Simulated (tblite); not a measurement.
# C$_{5}$H$_{8}$N$_{2}$OSi: geometry relaxation (part 1 of 3)

System: C$_{5}$H$_{8}$N$_{2}$OSi.
Method: GFN2-xTB geometry optimisation, gas phase (tblite 0.8.0).

It belongs to a series of runs on one base structure; here: S replaced by O.

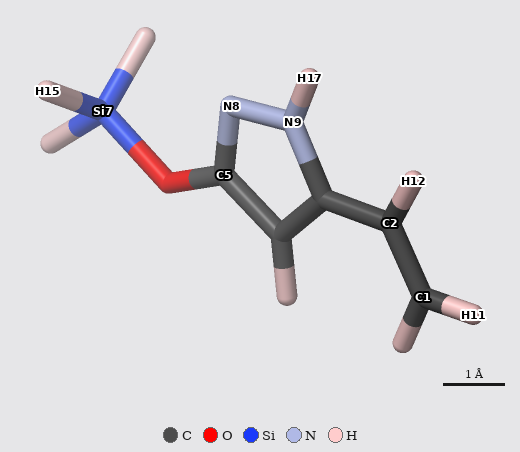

*The starting structure (stick view, seen at a tilt; atoms are numbered from 1 in the order of the input).*

**Input**
```
{"job": {"kind": "relax", "xc": "GFN2-xTB", "basis": "xTB"}, "charge": 0, "multiplicity": 1}
C     -3.431800     0.342400    -0.514500
C     -2.523300    -0.620000    -0.527500
C     -1.147700    -0.349600    -0.257400
C     -0.409300     0.783800     0.021000
C      0.909900     0.308600     0.172900
O      1.970700     1.078500     0.448500
Si     3.517900     0.498100     0.600100
N      1.019000    -1.001200    -0.016600
N     -0.249100    -1.383300    -0.276500
H     -3.205600     1.384100    -0.311800
H     -4.485000     0.110600    -0.715000
H     -2.838300    -1.648200    -0.722700
H     -0.761900     1.794500     0.141100
H      4.012000    -0.099900    -0.671200
H      3.627000    -0.459500     1.733800
H      4.420600     1.631800     0.933200
H     -0.432000    -2.358700    -0.453500
```

The first line tells a small driver script what to run in tblite; the rest is the geometry in Å.

Run as:
```bash
OMP_NUM_THREADS=1 python <driver script> task.json out
```

**Log**
```
step      E/eV     max force
  0    -719.62530    1.394
  1    -719.69594    0.635
  2    -719.72713    0.437
  3    -719.74313    0.376
  4    -719.75235    0.352
  5    -719.76140    0.312
  6    -719.77530    0.281
  7    -719.78455    0.316
  8    -719.78927    0.231
  9    -719.79240    0.153
 10    -719.79570    0.142
 11    -719.79882    0.136
 12    -719.80060    0.110
 13    -719.80142    0.080
 14    -719.80194    0.064
 15    -719.80228    0.056
 16    -719.80247    0.038
 17    -719.80258    0.025
 18    -719.80266    0.022
 19    -719.80272    0.022
 20    -719.80278    0.024
 21    -719.80286    0.025
 22    -719.80298    0.035
 23    -719.80309    0.029
 24    -719.80317    0.019
 25    -719.80323    0.024
 26    -719.80333    0.036
 27    -719.80348    0.043
 28    -719.80367    0.038
 29    -719.80384    0.044
 30    -719.80397    0.043
 31    -719.80409    0.037
 32    -719.80425    0.042
 33    -719.80446    0.049
 34    -719.80466    0.043
 35    -719.80482    0.032
 36    -719.80492    0.032
 37    -719.80498    0.022
 38    -719.80500    0.011
 39    -719.80502    0.010
```

**Trajectory as extended XYZ (Å, eV, eV/Å), 40 frames, from step=0 to step=39**
```
17
Properties=species:S:1:pos:R:3:forces:R:3 step=0 energy=-719.62530
C    -3.4318    0.3424   -0.5145   -1.1610   0.2710  -0.1390
C    -2.5233   -0.6200   -0.5275   -0.4080   0.0360   0.0510
C    -1.1477   -0.3496   -0.2574    0.8870  -1.0680  -0.1300
C    -0.4093    0.7838    0.0210    0.0870   0.0100   0.1790
C     0.9099    0.3086    0.1729    0.5960   0.3820   0.0120
O     1.9707    1.0785    0.4485    0.4550  -0.3030   0.0440
Si    3.5179    0.4981    0.6001    0.4790  -0.1800   0.0880
N     1.0190   -1.0012   -0.0166   -1.0650   0.5870  -0.0360
N    -0.2491   -1.3833   -0.2765    0.2860   0.0510   0.0640
H    -3.2056    1.3841   -0.3118    0.0210  -0.3570  -0.0720
H    -4.4850    0.1106   -0.7150    0.5510   0.2150   0.1140
H    -2.8383   -1.6482   -0.7227    0.3430   0.3030   0.0540
H    -0.7619    1.7945    0.1411    0.1870  -0.2610  -0.0570
H     4.0120   -0.0999   -0.6712   -0.3320   0.1360   0.3830
H     3.6270   -0.4595    1.7338   -0.2000   0.2060  -0.4010
H     4.4206    1.6318    0.9332   -0.6510  -0.0900  -0.1530
H    -0.4320   -2.3587   -0.4535   -0.0720   0.0630  -0.0010
17
Properties=species:S:1:pos:R:3:forces:R:3 step=1 energy=-719.69594
C    -3.4484    0.3463   -0.5165    0.0950  -0.1520  -0.0060
C    -2.5291   -0.6195   -0.5267   -0.2410   0.5210   0.1300
C    -1.1351   -0.3649   -0.2592   -0.1190  -0.1580  -0.1160
C    -0.4081    0.7840    0.0235    0.2240  -0.3340   0.1060
C     0.9184    0.3141    0.1731   -0.0770   0.4290  -0.0440
O     1.9772    1.0742    0.4491    0.6030  -0.1850   0.0770
Si    3.5248    0.4956    0.6013    0.2950  -0.1380   0.0550
N     1.0038   -0.9928   -0.0171   -0.0330   0.2100   0.0500
N    -0.2450   -1.3826   -0.2756    0.0780  -0.3070  -0.0280
H    -3.2053    1.3790   -0.3128   -0.0100  -0.1920  -0.0500
H    -4.4771    0.1136   -0.7134   -0.1430   0.0790  -0.0140
H    -2.8334   -1.6439   -0.7219    0.2200   0.1220   0.0150
H    -0.7592    1.7908    0.1403    0.0890  -0.1510  -0.0470
H     4.0073   -0.0979   -0.6657   -0.2630   0.0740   0.2660
H     3.6241   -0.4565    1.7280   -0.1670   0.1080  -0.2860
H     4.4113    1.6305    0.9310   -0.5470   0.0090  -0.1170
H    -0.4330   -2.3578   -0.4535   -0.0030   0.0650   0.0090
17
Properties=species:S:1:pos:R:3:forces:R:3 step=2 energy=-719.72713
C    -3.4528    0.3449   -0.5174   -0.0090   0.2090   0.0390
C    -2.5357   -0.6097   -0.5241    0.2990  -0.1020   0.0850
C    -1.1325   -0.3735   -0.2621   -0.2550   0.1770  -0.0390
C    -0.4035    0.7779    0.0264   -0.0720  -0.1040   0.0400
C     0.9202    0.3240    0.1723    0.0380   0.0910  -0.0230
O     1.9907    1.0692    0.4508    0.3330  -0.1080   0.0380
Si    3.5327    0.4921    0.6028    0.1350  -0.1180   0.0210
N     0.9975   -0.9858   -0.0164    0.3650   0.0290   0.0630
N    -0.2421   -1.3880   -0.2758   -0.0400   0.0800   0.0070
H    -3.2054    1.3735   -0.3141   -0.0180  -0.0580  -0.0290
H    -4.4768    0.1162   -0.7130   -0.3240   0.0260  -0.0490
H    -2.8275   -1.6401   -0.7213    0.1650   0.1720   0.0240
H    -0.7566    1.7866    0.1391    0.0660  -0.2040  -0.0530
H     4.0006   -0.0959   -0.6588   -0.1680  -0.0110   0.1050
H     3.6200   -0.4534    1.7206   -0.1210  -0.0230  -0.1310
H     4.3977    1.6302    0.9281   -0.4080   0.1380  -0.0710
H    -0.4335   -2.3563   -0.4534    0.0150  -0.1930  -0.0280
17
Properties=species:S:1:pos:R:3:forces:R:3 step=3 energy=-719.74313
C    -3.4573    0.3488   -0.5173    0.1790  -0.2100   0.0050
C    -2.5338   -0.6075   -0.5212   -0.0170   0.1220   0.0380
C    -1.1344   -0.3760   -0.2643   -0.0190   0.2580   0.0530
C    -0.4027    0.7734    0.0288   -0.0750   0.0160   0.0080
C     0.9229    0.3307    0.1716    0.1210  -0.1190   0.0030
O     2.0036    1.0644    0.4523    0.0210  -0.0330  -0.0060
Si    3.5396    0.4880    0.6040    0.0280  -0.0860   0.0040
N     0.9995   -0.9811   -0.0150    0.2700  -0.0620   0.0160
N    -0.2410   -1.3886   -0.2756    0.0350   0.0570   0.0110
H    -3.2057    1.3694   -0.3154    0.0060   0.1720   0.0140
H    -4.4816    0.1183   -0.7136   -0.2760   0.0250  -0.0390
H    -2.8212   -1.6346   -0.7205    0.1020   0.0570   0.0070
H    -0.7539    1.7805    0.1375    0.0090  -0.1080  -0.0390
H     3.9940   -0.0949   -0.6531   -0.0790  -0.0900  -0.0470
H     3.6155   -0.4521    1.7142   -0.0800  -0.1420   0.0100
H     4.3830    1.6325    0.9252   -0.2890   0.2390  -0.0320
H    -0.4336   -2.3591   -0.4538    0.0640  -0.0940  -0.0060
17
Properties=species:S:1:pos:R:3:forces:R:3 step=4 energy=-719.75235
C    -3.4574    0.3468   -0.5174   -0.1170   0.0410  -0.0010
C    -2.5340   -0.6036   -0.5191    0.1190  -0.0650   0.0090
C    -1.1345   -0.3739   -0.2645    0.0730   0.1410   0.0730
C    -0.4035    0.7714    0.0303    0.1380   0.0210   0.0110
C     0.9272    0.3323    0.1714    0.0360  -0.1660   0.0080
O     2.0110    1.0611    0.4530   -0.1070   0.0230  -0.0200
Si    3.5442    0.4842    0.6048   -0.0390  -0.0400   0.0010
N     1.0040   -0.9792   -0.0140    0.1180  -0.1050  -0.0240
N    -0.2394   -1.3880   -0.2753    0.0540  -0.0260  -0.0010
H    -3.2057    1.3702   -0.3158   -0.0220   0.1020   0.0010
H    -4.4884    0.1200   -0.7144   -0.0780   0.0420  -0.0040
H    -2.8158   -1.6305   -0.7200    0.0710   0.0020   0.0020
H    -0.7522    1.7752    0.1360   -0.0440   0.0390  -0.0170
H     3.9889   -0.0960   -0.6507   -0.0230  -0.1350  -0.1330
H     3.6116   -0.4539    1.7107   -0.0520  -0.2010   0.0860
H     4.3695    1.6379    0.9229   -0.2240   0.2710  -0.0120
H    -0.4325   -2.3620   -0.4541    0.0980   0.0560   0.0220
17
Properties=species:S:1:pos:R:3:forces:R:3 step=5 energy=-719.76140
C    -3.4603    0.3466   -0.5174   -0.0850   0.0550   0.0050
C    -2.5316   -0.6016   -0.5170   -0.0080   0.0460  -0.0090
C    -1.1334   -0.3697   -0.2635    0.1770  -0.1040   0.0620
C    -0.4007    0.7697    0.0320    0.1940   0.1140   0.0170
C     0.9310    0.3310    0.1712    0.0750  -0.1470   0.0270
O     2.0157    1.0586    0.4533   -0.1730   0.0370  -0.0270
Si    3.5475    0.4801    0.6055   -0.0800   0.0010   0.0020
N     1.0099   -0.9795   -0.0137   -0.0580  -0.1380  -0.0580
N    -0.2369   -1.3886   -0.2751    0.0600   0.0630   0.0130
H    -3.2063    1.3723   -0.3162   -0.0570   0.0230  -0.0130
H    -4.4954    0.1224   -0.7151    0.0580   0.0430   0.0180
H    -2.8097   -1.6270   -0.7194    0.0490  -0.0640  -0.0040
H    -0.7515    1.7716    0.1343   -0.0390   0.0970  -0.0010
H     3.9839   -0.0994   -0.6510    0.0100  -0.1480  -0.1560
H     3.6071   -0.4592    1.7092   -0.0280  -0.2090   0.1050
H     4.3534    1.6478    0.9207   -0.1910   0.2460  -0.0060
H    -0.4296   -2.3631   -0.4539    0.0950   0.0820   0.0250
17
Properties=species:S:1:pos:R:3:forces:R:3 step=6 energy=-719.77530
C    -3.4649    0.3469   -0.5171   -0.0960   0.1210   0.0070
C    -2.5285   -0.5954   -0.5134   -0.0530   0.0280  -0.0370
C    -1.1284   -0.3657   -0.2607    0.1980  -0.1850   0.0540
C    -0.3923    0.7695    0.0352    0.2070   0.0450  -0.0060
C     0.9395    0.3263    0.1716    0.0310  -0.0600   0.0350
O     2.0208    1.0548    0.4532   -0.1420   0.0510  -0.0150
Si    3.5514    0.4732    0.6069   -0.1100   0.0590   0.0030
N     1.0192   -0.9832   -0.0143   -0.2250  -0.0950  -0.0720
N    -0.2317   -1.3870   -0.2743    0.0370  -0.0600  -0.0080
H    -3.2087    1.3758   -0.3174   -0.1010  -0.0630  -0.0240
H    -4.5069    0.1273   -0.7162    0.2740   0.0370   0.0520
H    -2.7979   -1.6225   -0.7186    0.0190  -0.0770   0.0010
H    -0.7510    1.7671    0.1314   -0.0080   0.1830   0.0270
H     3.9753   -0.1084   -0.6546    0.0390  -0.1300  -0.1170
H     3.5988   -0.4726    1.7086    0.0080  -0.1600   0.0740
H     4.3210    1.6698    0.9167   -0.1610   0.1430  -0.0080
H    -0.4228   -2.3639   -0.4531    0.0830   0.1640   0.0350
17
Properties=species:S:1:pos:R:3:forces:R:3 step=7 energy=-719.78455
C    -3.4689    0.3487   -0.5167    0.0350   0.0650   0.0130
C    -2.5264   -0.5904   -0.5111   -0.0380   0.0460  -0.0360
C    -1.1222   -0.3636   -0.2574    0.0760  -0.2170   0.0140
C    -0.3830    0.7694    0.0374    0.0880   0.0770  -0.0170
C     0.9464    0.3216    0.1724   -0.0090  -0.0150   0.0210
O     2.0230    1.0528    0.4531   -0.0740   0.0410   0.0010
Si    3.5526    0.4687    0.6080   -0.0900   0.0630  -0.0030
N     1.0241   -0.9877   -0.0159   -0.1970  -0.0340  -0.0460
N    -0.2274   -1.3876   -0.2740   -0.0120   0.0340   0.0020
H    -3.2124    1.3780   -0.3187   -0.1060  -0.0570  -0.0170
H    -4.5119    0.1317   -0.7162    0.3110   0.0100   0.0530
H    -2.7883   -1.6198   -0.7179   -0.0070  -0.0540   0.0080
H    -0.7504    1.7666    0.1295    0.0650   0.1200   0.0360
H     3.9692   -0.1178   -0.6592    0.0390  -0.0840  -0.0260
H     3.5923   -0.4859    1.7091    0.0300  -0.0770   0.0020
H     4.2922    1.6896    0.9133   -0.1450   0.0340  -0.0150
H    -0.4159   -2.3620   -0.4519    0.0340   0.0480   0.0100
17
Properties=species:S:1:pos:R:3:forces:R:3 step=8 energy=-719.78927
C    -3.4692    0.3503   -0.5161    0.1150   0.0300   0.0160
C    -2.5253   -0.5875   -0.5107    0.0140  -0.0190  -0.0280
C    -1.1190   -0.3651   -0.2555    0.0010  -0.0310   0.0080
C    -0.3775    0.7707    0.0380   -0.0400  -0.0170  -0.0360
C     0.9492    0.3185    0.1731   -0.0390   0.0510   0.0080
O     2.0226    1.0527    0.4530   -0.0300   0.0120   0.0080
Si    3.5514    0.4677    0.6084   -0.0570   0.0230  -0.0110
N     1.0243   -0.9907   -0.0172   -0.0890   0.0130  -0.0110
N    -0.2257   -1.3871   -0.2739   -0.0430  -0.0230  -0.0080
H    -3.2160    1.3787   -0.3195   -0.0770  -0.0010  -0.0010
H    -4.5095    0.1338   -0.7154    0.2270  -0.0230   0.0330
H    -2.7840   -1.6195   -0.7174   -0.0180  -0.0050   0.0140
H    -0.7490    1.7682    0.1293    0.1020   0.0660   0.0360
H     3.9670   -0.1239   -0.6620    0.0240  -0.0430   0.0490
H     3.5899   -0.4938    1.7095    0.0360  -0.0120  -0.0560
H     4.2759    1.6998    0.9114   -0.1330  -0.0150  -0.0170
H    -0.4120   -2.3608   -0.4513    0.0050  -0.0050  -0.0030
17
Properties=species:S:1:pos:R:3:forces:R:3 step=9 energy=-719.79240
C    -3.4668    0.3517   -0.5155    0.1520  -0.0160   0.0130
C    -2.5243   -0.5869   -0.5112    0.0690  -0.0300  -0.0060
C    -1.1172   -0.3660   -0.2541   -0.0850   0.0360  -0.0170
C    -0.3757    0.7711    0.0374   -0.0900   0.0030  -0.0230
C     0.9496    0.3177    0.1737   -0.0680   0.0250  -0.0160
O     2.0210    1.0531    0.4531    0.0000  -0.0010   0.0120
Si    3.5491    0.4678    0.6083   -0.0310  -0.0230  -0.0180
N     1.0227   -0.9922   -0.0183    0.0210   0.0600   0.0210
N    -0.2259   -1.3874   -0.2740   -0.0410  -0.0020  -0.0020
H    -3.2194    1.3793   -0.3198   -0.0290   0.0630   0.0170
H    -4.5033    0.1342   -0.7143    0.1050  -0.0490   0.0080
H    -2.7825   -1.6196   -0.7168   -0.0250   0.0150   0.0130
H    -0.7462    1.7708    0.1300    0.1170  -0.0010   0.0270
H     3.9668   -0.1280   -0.6627    0.0100  -0.0160   0.0900
H     3.5896   -0.4981    1.7089    0.0340   0.0260  -0.0870
H     4.2655    1.7047    0.9103   -0.1180  -0.0230  -0.0150
H    -0.4099   -2.3601   -0.4509   -0.0210  -0.0670  -0.0150
17
Properties=species:S:1:pos:R:3:forces:R:3 step=10 energy=-719.79570
C    -3.4617    0.3530   -0.5147    0.1320  -0.0200   0.0090
C    -2.5219   -0.5867   -0.5119    0.0790  -0.0520   0.0090
C    -1.1169   -0.3671   -0.2532   -0.0660   0.1230  -0.0240
C    -0.3751    0.7720    0.0365   -0.1190  -0.0410  -0.0150
C     0.9486    0.3171    0.1739   -0.0610   0.0520  -0.0230
O     2.0192    1.0537    0.4534   -0.0090  -0.0240   0.0060
Si    3.5461    0.4674    0.6078   -0.0120  -0.0510  -0.0210
N     1.0208   -0.9925   -0.0189    0.0940   0.0450   0.0370
N    -0.2267   -1.3877   -0.2741   -0.0180  -0.0140   0.0020
H    -3.2235    1.3812   -0.3198    0.0300   0.1040   0.0310
H    -4.4944    0.1337   -0.7129   -0.0220  -0.0760  -0.0180
H    -2.7815   -1.6196   -0.7160   -0.0280   0.0270   0.0090
H    -0.7410    1.7736    0.1313    0.1000  -0.0240   0.0190
H     3.9668   -0.1326   -0.6617    0.0010   0.0020   0.1050
H     3.5900   -0.5022    1.7065    0.0300   0.0460  -0.0960
H     4.2523    1.7094    0.9088   -0.0940  -0.0210  -0.0110
H    -0.4081   -2.3606   -0.4509   -0.0370  -0.0770  -0.0190
17
Properties=species:S:1:pos:R:3:forces:R:3 step=11 energy=-719.79882
C    -3.4549    0.3546   -0.5137    0.0540  -0.0100  -0.0010
C    -2.5184   -0.5872   -0.5123    0.0600  -0.0270   0.0240
C    -1.1164   -0.3668   -0.2527   -0.0480   0.0800  -0.0410
C    -0.3760    0.7721    0.0354   -0.0730   0.0080   0.0110
C     0.9470    0.3178    0.1738   -0.0500  -0.0090  -0.0340
O     2.0171    1.0535    0.4537   -0.0110  -0.0200   0.0030
Si    3.5429    0.4659    0.6070   -0.0110  -0.0430  -0.0180
N     1.0198   -0.9921   -0.0191    0.1150   0.0510   0.0440
N    -0.2275   -1.3882   -0.2741    0.0190  -0.0170   0.0070
H    -3.2273    1.3848   -0.3193    0.0830   0.1020   0.0360
H    -4.4852    0.1319   -0.7117   -0.0970  -0.0850  -0.0320
H    -2.7805   -1.6191   -0.7150   -0.0310   0.0170   0.0010
H    -0.7336    1.7763    0.1330    0.0630  -0.0350   0.0090
H     3.9666   -0.1378   -0.6587    0.0030   0.0060   0.0850
H     3.5908   -0.5061    1.7022    0.0270   0.0420  -0.0750
H     4.2355    1.7145    0.9069   -0.0600  -0.0150  -0.0050
H    -0.4067   -2.3621   -0.4511   -0.0440  -0.0460  -0.0140
17
Properties=species:S:1:pos:R:3:forces:R:3 step=12 energy=-719.80060
C    -3.4504    0.3557   -0.5131   -0.0230   0.0160  -0.0060
C    -2.5156   -0.5874   -0.5121   -0.0010  -0.0030   0.0180
C    -1.1164   -0.3663   -0.2531    0.0270   0.0350  -0.0310
C    -0.3772    0.7725    0.0351   -0.0220  -0.0200   0.0110
C     0.9455    0.3181    0.1731   -0.0100   0.0090  -0.0150
O     2.0160    1.0529    0.4541   -0.0330  -0.0140  -0.0040
Si    3.5408    0.4643    0.6062   -0.0230  -0.0070  -0.0110
N     1.0206   -0.9908   -0.0186    0.0650  -0.0090   0.0240
N    -0.2273   -1.3889   -0.2740    0.0420   0.0020   0.0110
H    -3.2283    1.3884   -0.3185    0.0950   0.0480   0.0270
H    -4.4808    0.1295   -0.7115   -0.0810  -0.0680  -0.0270
H    -2.7801   -1.6184   -0.7144   -0.0290   0.0080  -0.0020
H    -0.7279    1.7773    0.1341    0.0190   0.0040   0.0070
H     3.9662   -0.1411   -0.6554    0.0140  -0.0040   0.0430
H     3.5916   -0.5080    1.6980    0.0270   0.0190  -0.0380
H     4.2229    1.7178    0.9054   -0.0330  -0.0080   0.0000
H    -0.4065   -2.3636   -0.4515   -0.0360  -0.0080  -0.0070
```

The GFN2-xTB geometry optimisation behind this (17 atoms in its input) needed 0.3 s of wall time on one thread of Arm Neoverse V1, with a peak memory of 0.18 GiB. The host was shared with other jobs, which can slow a run.
